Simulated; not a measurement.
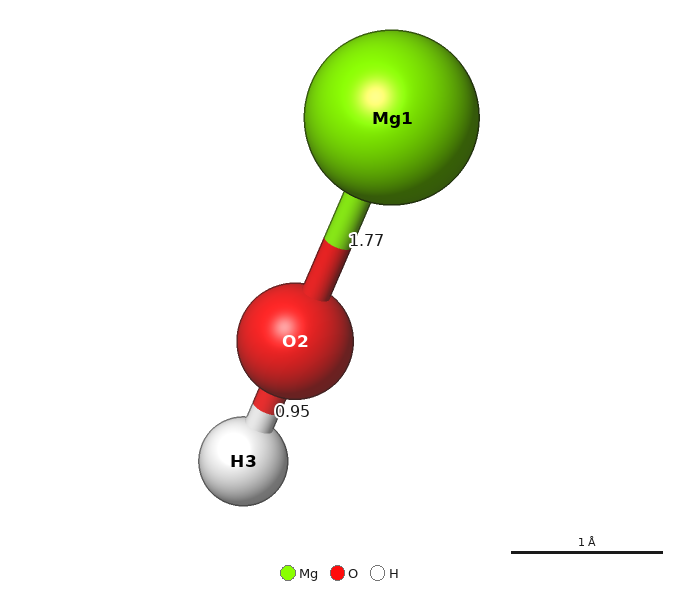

State: neutral, doublet. Geometry: a fixed input geometry, not necessarily a minimum. Basis: cc-pVTZ on H, O; cc-pCVTZ on Mg. Computed at fixed atoms with the program. R, U and RO name restricted, unrestricted and restricted open-shell orbitals; core potentials come with def2 and Stuttgart sets past Kr, some runs use density fitting (about 1 meV), and each entry rests on the lowest determinant that the runs found.

```xyz
3
charge 0, multiplicity 2
Mg    0.0000    0.0000   -1.7700
O     0.0000    0.0000    0.0000
H     0.0000    0.0000    0.9500
```

Give total energies (hartree), correlation energies and ⟨S²⟩ of the determinant for RO-CCSD(T) (2 frozen); U-CCSD(T) (2 frozen).

| method | energy (Eh) | correlation (mEh) | ⟨S²⟩ |
| --- | --- | --- | --- |
| RO-CCSD(T) (2 frozen) | -275.6683 | -551.9 | 0.75 |
| U-CCSD(T) (2 frozen) | -275.6683 | -551.8 | 0.75 |
